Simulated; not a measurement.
ThSi2Rh2 (5 atoms in the cell), run with an electronic-structure code.

```
crystal:
  lattice:
    - [-2.0386669435, 2.0386669435, 5.0376995492]
    - [2.0386669435, -2.0386669435, 5.0376995492]
    - [2.0386669435, 2.0386669435, -5.0376995492]
  atoms:
    - { symbol: Th, position: [0.0, 0.0, 0.0] }
    - { symbol: Rh, position: [0.75, 0.25, 0.5] }
    - { symbol: Rh, position: [0.25, 0.75, 0.5] }
    - { symbol: Si, position: [0.3795105538, 0.3795105538, 0.0] }
    - { symbol: Si, position: [0.6204894462, 0.6204894462, 0.0] }
basis:
  ecutwfc: 420
  ecutrho_ratio: 4
kpoints:
  mp_grid: { grid: [1, 1, 1] }
hamiltonian:
  xc: pbe
scf:
  occupations: { method: gaussian, width: 0.05 }
  max_iter: 50
output:
  forces: true
  stress: true
magnetization:
  noncollinear: true
  spin_orbit: true
```

Command:
```bash
dft run input.yaml --threads 8 --pin off --max-ram 15360MiB --backend cpu --events-out ev --progress --plain --runs-dir out
```

Question: How does the iteration go?

Answer: It converged, after 15 iterations. The residual falls unevenly and jumps up by a factor of two or more twice on the way down, most sharply at step 10 (by a factor of about 25). The input holds a fault (one k-point for a small cell). The SCF closed all the same, which doesn't make the results meaningful for the real system.

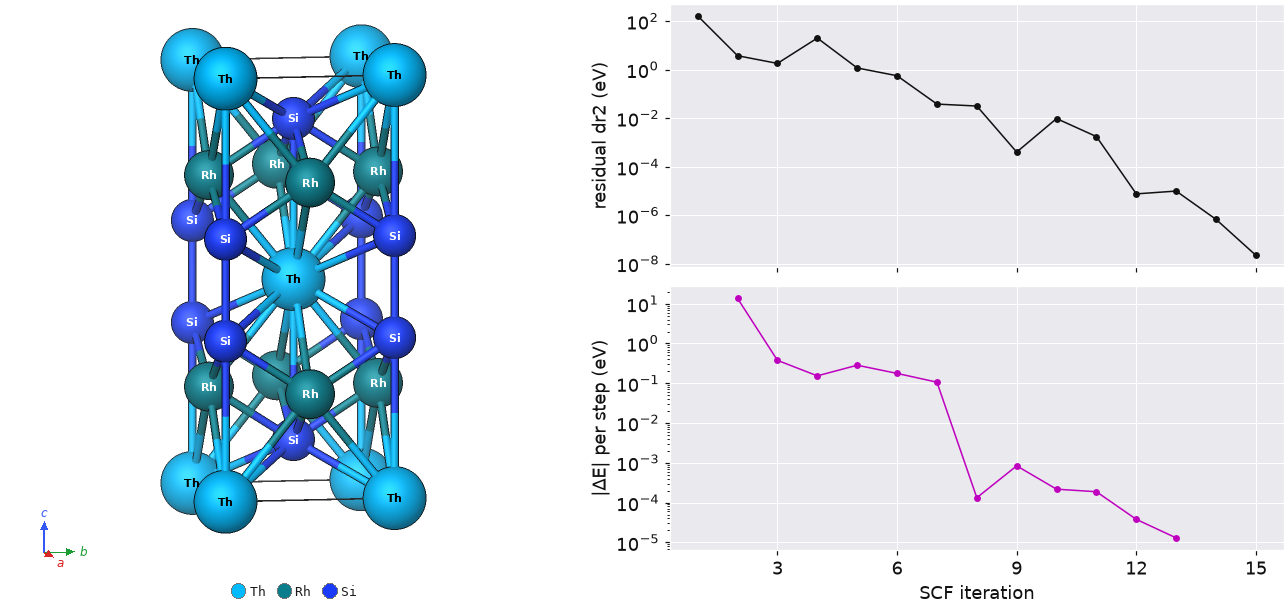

Beside the plot: the structure in its conventional cell.

SCF iterations of a calculation: density residual dr2, step-to-step change of the Harris–Foulkes energy. Energy differences below 3 × 10⁻⁶ eV aren't drawn.

Time and hardware: the run behind this (5 atoms in its input) took 1.3 s of wall time on 8 threads of Intel Xeon Platinum 8488C (Sapphire Rapids), with a peak memory of 0.58 GiB. The host was shared, and the program was a development build.
